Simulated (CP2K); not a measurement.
**CH2BF2NSi (SMILES F[Si]1(F)BN=C1): a chain of runs**

Aim: a geometry optimisation (PM3), then a short trajectory (PM3) of CH2BF2NSi. 

The results are computed with CP2K 2026.2.

4 further runs of the same task are left out: 1 that didn't finish, 3 set aside as unsound or not needed.

### 1 The system as given

CH2BF2NSi: 8 atoms, total charge 0, spin state singlet. As SMILES, `F[Si]1(F)BN=C1`. The shape is that of a GFN2-xTB optimisation. The run starts from this shape.

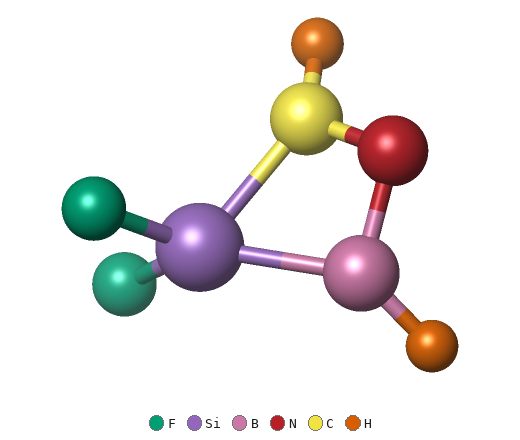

The structure, seen from a chosen angle (fluorine teal, silicon purple, boron pink, nitrogen red, carbon yellow, hydrogen orange).

### 2 A structure relaxation at PM3 (run 1)

molecule.xyz

```xyz
8

F      0.527520    -0.097390     2.293710
Si     0.619870    -0.347040     0.702860
F      2.219620    -0.343650     0.551420
B     -0.661680    -0.928340    -0.637100
N     -0.619460     0.299670    -1.399090
C     -0.133320     1.006790    -0.431670
H     -1.570140    -1.653090    -0.710070
H     -0.382410     2.063050    -0.370060
```

qs.inp

```
&GLOBAL
    PROJECT qs
    RUN_TYPE GEO_OPT
    PRINT_LEVEL LOW
&END GLOBAL
&FORCE_EVAL
    METHOD QUICKSTEP
    &DFT
        &QS
            METHOD PM3
            EPS_DEFAULT 1.0E-10
            &SE
                &COULOMB
                    CUTOFF [angstrom] 50
                    RC_RANGE [angstrom] 0
                &END COULOMB
                &EXCHANGE
                    CUTOFF [angstrom] 50
                    RC_RANGE [angstrom] 0
                &END EXCHANGE
            &END SE
        &END QS
        &POISSON
            PERIODIC NONE
            POISSON_SOLVER ANALYTIC
        &END POISSON
        &SCF
            SCF_GUESS ATOMIC
            EPS_SCF 1.0E-06
            MAX_SCF 100
            &DIAGONALIZATION
                ALGORITHM STANDARD
            &END DIAGONALIZATION
            &MIXING
                METHOD DIRECT_P_MIXING
                ALPHA 0.4
            &END MIXING
        &END SCF
        &PRINT
            &MOMENTS
                PERIODIC F
                REFERENCE COM
                MAX_MOMENT 1
            &END MOMENTS
            &MULLIKEN OFF
            &END MULLIKEN
            &HIRSHFELD OFF
            &END HIRSHFELD
        &END PRINT
    &END DFT
    &SUBSYS
        &CELL
            ABC 19.8 19.7 19.7
            PERIODIC NONE
        &END CELL
        &TOPOLOGY
            COORD_FILE_NAME molecule.xyz
            COORD_FILE_FORMAT XYZ
            &CENTER_COORDINATES
            &END CENTER_COORDINATES
        &END TOPOLOGY
    &END SUBSYS
&END FORCE_EVAL
&MOTION
    &GEO_OPT
        OPTIMIZER BFGS
        MAX_ITER 100
        MAX_FORCE 4.5E-04
        RMS_FORCE 3.0E-04
    &END GEO_OPT
    &PRINT
        &TRAJECTORY
            &EACH
                GEO_OPT 1
            &END EACH
        &END TRAJECTORY
        &FORCES ON
            &EACH
                GEO_OPT 1
            &END EACH
        &END FORCES
        &RESTART OFF
        &END RESTART
        &RESTART_HISTORY OFF
        &END RESTART_HISTORY
    &END PRINT
&END MOTION
```

Run with:

```sh
$ OMP_NUM_THREADS=1 cp2k.psmp qs.inp > qs.out
```

What it wrote:

```text
CP2K| version string:                                       CP2K version 2026.2
 CP2K| Input file name                                                    qs.inp

 GLOBAL| Basis set file name                                           BASIS_SET
 GLOBAL| Potential file name                                           POTENTIAL
 GLOBAL| Coordinate file name                                       molecule.xyz
 GLOBAL| Method name                                                        CP2K
 GLOBAL| Project name                                                         qs
 GLOBAL| Run type                                                        GEO_OPT
 GLOBAL| FFT library                                                       FFTW3
 GLOBAL| Diagonalization library                                       ScaLAPACK
 GLOBAL| Global print level                                                  LOW
 GLOBAL| Total number of message passing processes                             1
 GLOBAL| Number of threads for this process                                    1
 GLOBAL| CPU model name                          Intel(R) Xeon(R) Platinum 8488C

 GENERATE|  Preliminary Number of Bonds generated:                             0
 GENERATE|  Achieved consistency in connectivity generation.

                                   2008 - 2015

 SEMIEMPIRICAL|                             Coulomb Integral cutoff/taper values
 SEMIEMPIRICAL| Cutoff [a.u.]                                             94.486
 SEMIEMPIRICAL| Taper  [a.u.]                                             94.486
 SEMIEMPIRICAL| Range  [a.u.]                                              0.000

 SEMIEMPIRICAL|                            Exchange Integral cutoff/taper values
 SEMIEMPIRICAL| Cutoff [a.u.]                                             94.486
 SEMIEMPIRICAL| Taper  [a.u.]                                             94.486
 SEMIEMPIRICAL| Range  [a.u.]                                              0.000

 TOTAL NUMBERS AND MAXIMUM NUMBERS

  Total number of            - Atomic kinds:                                   6
                             - Atoms:                                          8
                             - Shell sets:                                    14
                             - Shells:                                        14
                             - Primitive Cartesian functions:                 84
                             - Cartesian basis functions:                     26
                             - Spherical basis functions:                     26

  Maximum angular momentum of the orbital basis functions:                     1

 SCF PARAMETERS         Density guess:                                    ATOMIC
                        --------------------------------------------------------
                        max_scf:                                             100
                        max_scf_history:                                       0
                        max_diis:                                              4
                        --------------------------------------------------------
                        eps_scf:                                        1.00E-06
                        eps_scf_history:                                0.00E+00
                        eps_diis:                                       1.00E-01
                        eps_eigval:                                     1.00E-05
                        --------------------------------------------------------
                        level_shift [a.u.]:                             0.000000
                        --------------------------------------------------------
                        Mixing method:                           DIRECT_P_MIXING
                        --------------------------------------------------------
                        No outer SCF

 BFGS| Use rational function optimization for step estimation:                NO
 BFGS| Use model Hessian for initial guess:                                  YES
 BFGS| Restart Hessian:                                                       NO
 BFGS| Trust radius:                                                       0.472

 *******************************************************************************
 ***                     STARTING GEOMETRY OPTIMIZATION                      ***
 ***                                   BFGS                                  ***
 *******************************************************************************

 Extrapolation method: initial_guess

 Number of electrons:                                                         32
 Number of occupied orbitals:                                                 16
 Number of molecular orbitals:                                                16

 Number of orbital functions:                                                 26
 Number of independent orbital functions:                                     26

 SCF WAVEFUNCTION OPTIMIZATION

[... 37 lines left out ...]
 SE_DIPOLE| Moment [Debye]          0.39532841       0.87566001      -0.74162522
[... 57 lines left out ...]
 SE_DIPOLE| Moment [a.u.]           0.03746985       0.26083936      -0.27747023
[... 26 lines left out ...]
 OPT| Convergence limit for maximum gradient                        0.0004500000
[... 56 lines left out ...]
 SE_DIPOLE| Dipole type                                             non-periodic
[... 24 lines left out ...]
 OPT| RMS step size is converged                                              NO
[... 56 lines left out ...]
  Heat of formation [kcal/mol]:                              -137.71588375827656
[... 25 lines left out ...]
 OPT| Convergence limit for RMS step size                           0.0015000000
[... 55 lines left out ...]
  Total energy [eV]:                                        -1324.99565262719898
[... 25 lines left out ...]
 OPT| Maximum step size is converged                                          NO
[... 52 lines left out ...]
  *** SCF run converged in    19 steps ***
[... 31 lines left out ...]
 OPT| Convergence limit for maximum step size                       0.0030000000
[... 31 lines left out ...]
  Step     Update method      Time    Convergence         Total energy    Change
[... 40 lines left out ...]
 OPT| Total energy [hartree]                                      -48.6945126813
[... 22 lines left out ...]
 OPT| RMS gradient is converged                                               NO
[... 52 lines left out ...]
 SE_DIPOLE| Derivative [a.u.]       0.00000000       0.00000000       0.00000000
[... 28 lines left out ...]
 OPT| Convergence limit for RMS gradient                            0.0003000000
[... 52 lines left out ...]
 SE_DIPOLE| Moment [Debye]         -0.66621148       0.24930216      -0.71229544
[... 26 lines left out ...]
 OPT| Maximum gradient is converged                                           NO
[... 55 lines left out ...]
 SE_DIPOLE| Moment [a.u.]          -0.24930782       0.10919712      -0.27472858
[... 26 lines left out ...]
 OPT| Convergence limit for maximum gradient                        0.0004500000
[... 54 lines left out ...]
 SE_DIPOLE| Dipole type                                             non-periodic
[... 24 lines left out ...]
 OPT| RMS step size is converged                                              NO
[... 53 lines left out ...]
  Heat of formation [kcal/mol]:                              -140.53790571595431
[... 25 lines left out ...]
 OPT| Convergence limit for RMS step size                           0.0015000000
[... 52 lines left out ...]
  Total energy [eV]:                                        -1325.07031966829481
[... 25 lines left out ...]
 OPT| Maximum step size is converged                                          NO
[... 48 lines left out ...]
  *** SCF run converged in    15 steps ***
[... 31 lines left out ...]
 OPT| Convergence limit for maximum step size                       0.0030000000
[... 31 lines left out ...]
  Step     Update method      Time    Convergence         Total energy    Change
[... 37 lines left out ...]
 OPT| Total energy [hartree]                                      -48.6954633349
[... 22 lines left out ...]
 OPT| RMS gradient is converged                                              YES
[... 48 lines left out ...]
 SE_DIPOLE| Derivative [a.u.]       0.00000000       0.00000000       0.00000000
[... 28 lines left out ...]
 OPT| Convergence limit for RMS gradient                            0.0003000000
[... 48 lines left out ...]
 SE_DIPOLE| Moment [Debye]         -0.58620281       0.36980060      -0.66193691
[... 26 lines left out ...]
 OPT| Maximum gradient is converged                                          YES
[... 48 lines left out ...]
 SE_DIPOLE| Moment [a.u.]          -0.22841142       0.14314501      -0.26458706
[... 26 lines left out ...]
 OPT| Convergence limit for maximum gradient                        0.0004500000
[... 48 lines left out ...]
 SE_DIPOLE| Dipole type                                             non-periodic
[... 24 lines left out ...]
 OPT| RMS step size is converged                                              NO
[... 51 lines left out ...]
  Heat of formation [kcal/mol]:                              -140.57989435545034
[... 1 line left out ...]
 SE_DIPOLE| Dipole type                                             non-periodic
 SE_DIPOLE| Moment [a.u.]          -0.22734094       0.14032294      -0.26907554
 SE_DIPOLE| Moment [Debye]         -0.57784298       0.35666531      -0.68392175
 SE_DIPOLE| Derivative [a.u.]       0.00000000       0.00000000       0.00000000

 ENERGY| Total FORCE_EVAL ( QS ) energy [hartree]            -48.695473689456264

 OPT| **************************************************************************
 OPT| Step number                                                             19
 OPT| Optimization method                                                   BFGS
 OPT| Total energy [hartree]                                      -48.6954736895
 OPT| Effective energy change [hartree]                            -0.0000003888
 OPT| Predicted energy change [hartree]                            -0.0000003269
 OPT| Scaling factor                                                0.0000000000
 OPT| Step size                                                     0.0014727427
 OPT| Trust radius                                                  0.4724315332
 OPT| Decrease in energy                                                     YES
 OPT| Used time [s]                                                        0.022
 OPT|
 OPT| Maximum step size                                             0.0014727427
 OPT| Convergence limit for maximum step size                       0.0030000000
 OPT| Maximum step size is converged                                         YES
 OPT|
 OPT| RMS step size                                                 0.0006162865
 OPT| Convergence limit for RMS step size                           0.0015000000
 OPT| RMS step size is converged                                             YES
 OPT|
 OPT| Maximum gradient                                              0.0001383288
 OPT| Convergence limit for maximum gradient                        0.0004500000
 OPT| Maximum gradient is converged                                          YES
 OPT|
 OPT| RMS gradient                                                  0.0000517961
 OPT| Convergence limit for RMS gradient                            0.0003000000
 OPT| RMS gradient is converged                                              YES
 OPT| **************************************************************************
 OPT| Estimated peak process memory after this step [MiB]                    189

 *******************************************************************************
 ***                    GEOMETRY OPTIMIZATION COMPLETED                      ***
 *******************************************************************************

 write_final_structure: Optimization converged, writing XYZ file gladly:
  qs-FINAL-1_19.xyz

 write_final_structure: Optimization converged, writing CIF file gladly:
  qs-FINAL-1_19.cif

 write_final_structure: Done!

                    Reevaluating energy at the minimum

 Extrapolation method: ASPC

 Number of electrons:                                                         32
 Number of occupied orbitals:                                                 16
 Number of molecular orbitals:                                                16

 Number of orbital functions:                                                 26
 Number of independent orbital functions:                                     26

 SCF WAVEFUNCTION OPTIMIZATION

  Step     Update method      Time    Convergence         Total energy    Change
  ------------------------------------------------------------------------------
     1 P_Mix/Diag. 0.40E+00    0.0     0.00078990       -48.6954720242 -4.87E+01
     2 P_Mix/Diag. 0.40E+00    0.0     0.00063043       -48.6954724382 -4.14E-07
     3 DIIS/Diag.  0.71E-04    0.0     0.00096289       -48.6954727738 -3.36E-07
     4 DIIS/Diag.  0.27E-04    0.0     0.00007672       -48.6954736672 -8.93E-07
     5 DIIS/Diag.  0.36E-04    0.0     0.00005223       -48.6954736517  1.55E-08
     6 DIIS/Diag.  0.31E-04    0.0     0.00034852       -48.6954736615 -9.79E-09
     7 DIIS/Diag.  0.58E-05    0.0     0.00002976       -48.6954736889 -2.74E-08
     8 DIIS/Diag.  0.38E-05    0.0     0.00004723       -48.6954736892 -2.91E-10
     9 DIIS/Diag.  0.63E-06    0.0     0.00000569       -48.6954736894 -2.28E-10
    10 DIIS/Diag.  0.27E-06    0.0     0.00000215       -48.6954736895 -8.26E-12
    11 DIIS/Diag.  0.15E-06    0.0     0.00000138       -48.6954736895 -2.68E-12
    12 DIIS/Diag.  0.96E-07    0.0     0.00000042       -48.6954736895 -5.76E-13

  *** SCF run converged in    12 steps ***

  Core-core repulsion energy [eV]:                           2115.07074612014185
  Core Hamiltonian energy [eV]:                             -2240.01251789739035
  Two-electron integral energy [eV]:                        -2400.25890972679508
  Electronic energy [eV]:                                   -3440.14197276078812

  Total energy [eV]:                                        -1325.07122664064627

  Atomic reference energy [eV]:                              1318.97510593082552
  Heat of formation [kcal/mol]:                              -140.57989435597199

 SE_DIPOLE| Dipole type                                             non-periodic
 SE_DIPOLE| Moment [a.u.]          -0.22734243       0.14032273      -0.26907667
 SE_DIPOLE| Moment [Debye]         -0.57784676       0.35666476      -0.68392462
 SE_DIPOLE| Derivative [a.u.]       0.00000000       0.00000000       0.00000000

 ENERGY| Total FORCE_EVAL ( QS ) energy [hartree]            -48.695473689456790

 MEMORY| Estimated peak process memory [MiB]                                 189

 -------------------------------------------------------------------------------
 -                                                                             -
 -                                T I M I N G                                  -
 -                                                                             -
 -------------------------------------------------------------------------------
 SUBROUTINE                       CALLS  ASD         SELF TIME        TOTAL TIME
                                MAXIMUM       AVERAGE  MAXIMUM  AVERAGE  MAXIMUM
 CP2K                                 1  1.0    0.004    0.004    1.105    1.105
 cp_geo_opt                           1  2.0    0.000    0.000    1.093    1.093
 geoopt_bfgs                          1  3.0    0.004    0.004    1.093    1.093
 cp_eval_at                          21  4.0    0.003    0.003    1.069    1.069
 qs_energies                         21  6.0    0.001    0.001    1.030    1.030
 qs_forces                           20  5.0    0.002    0.002    1.000    1.000
 scf_env_do_scf                      21  7.0    0.001    0.001    0.982    0.982
 scf_env_do_scf_inner_loop          312  8.0    0.016    0.016    0.981    0.981
 qs_scf_new_mos                     312  9.0    0.003    0.003    0.763    0.763
 calculate_dm_sparse                332 10.0    0.001    0.001    0.263    0.263
 cp_dbcsr_plus_fm_fm_t              332 11.0    0.003    0.003    0.262    0.262
 dbcsr_multiply_generic             332 12.0    0.010    0.010    0.228    0.228
 eigensolver_simple                 312 10.0    0.007    0.007    0.213    0.213
 cp_fm_syevd                        332 10.5    0.001    0.001    0.210    0.210
 copy_dbcsr_to_fm                   312 10.0    0.003    0.003    0.207    0.207
 -------------------------------------------------------------------------------

 -------------------------------------------------------------------------------
```

Run time: 2.8 s. Hardware: 1 thread of Intel Xeon Platinum 8488C (Sapphire Rapids), shared host; peak memory 0.19 GiB.

The path in brief:

```csv
step,energy from the first frame kept (eV),largest force (eV/Å)
1,0.0000,1.1121
2,-0.1074,0.4930
3,-0.1528,0.4332
4,-0.2014,0.5553
5,-0.2273,0.5546
6,-0.2509,0.4310
7,-0.2610,0.2833
8,-0.2649,0.4266
9,-0.2684,0.2220
10,-0.2720,0.1830
11,-0.2752,0.1388
12,-0.2761,0.1023
13,-0.2766,0.0663
14,-0.2767,0.0324
15,-0.2768,0.0231
16,-0.2769,0.0285
17,-0.2770,0.0239
18,-0.2770,0.0171
19,-0.2770,0.0076
20,-0.2770,0.0076
```

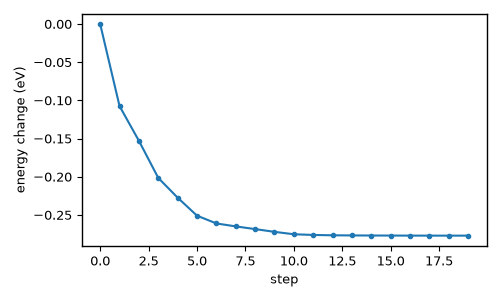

Energy along the run.

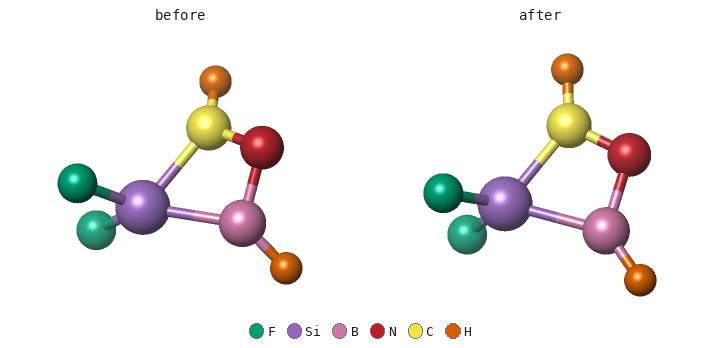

Before and after, at one scale.

After the run. Bond lengths: F1–Si2 1.584 Å, Si2–F3 1.584 Å, Si2–B4 2.003 Å, B4–N5 1.517 Å, Si2–C6 1.886 Å, N5–C6 1.296 Å, B4–H7 1.185 Å, C6–H8 1.088 Å. Some angles: F1–Si2–F3 106.6°, F1–Si2–B4 122.1°, F1–Si2–C6 116.6°, F3–Si2–B4 122.1°, F3–Si2–C6 116.5°, B4–Si2–C6 68.7°, Si2–B4–N5 88.3°, B4–N5–C6 102.5°, Si2–C6–N5 100.5°, Si2–B4–H7 141.3°.

(Continued in part 2 of 2.)
